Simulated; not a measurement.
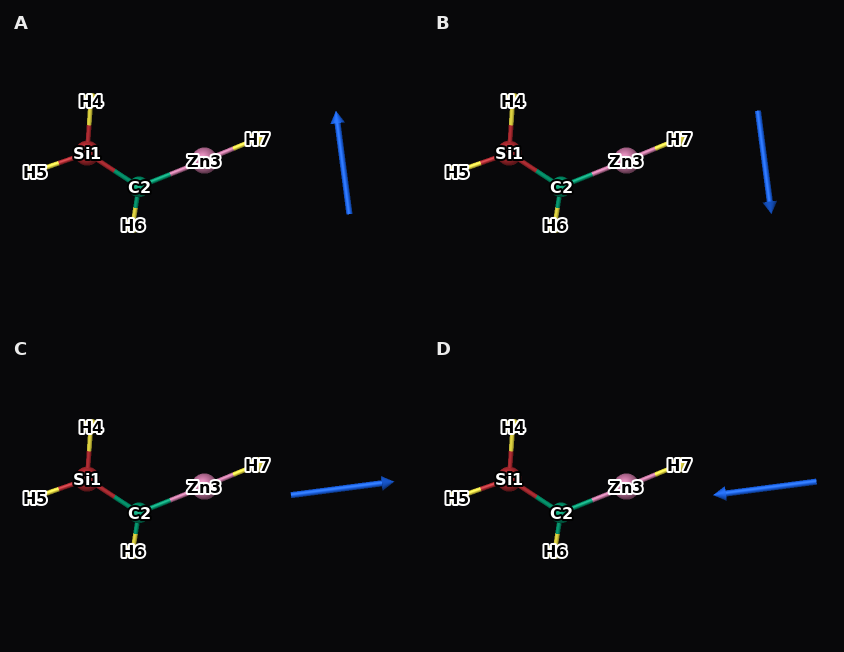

The same molecule four times, each with an arrow. Computed geometry: PBE-D4/def2-SVP optimisation. No frequency run is at hand to confirm it as a minimum. Level of theory: RKS PBE-D4/def2-SVP.

Question: Which arrow points along the dipole moment, from the negative to the positive end?

Answer: D. The dipole moment is 0.65 D; it points from the side of H7 to the side of H5 (the outermost atoms at the two ends).

Timing: the run behind this (7 atoms in its input) needed 11 s (wall time) on 2 threads of Intel Xeon Platinum 8488C. The host was shared with other jobs. The program was a development build.
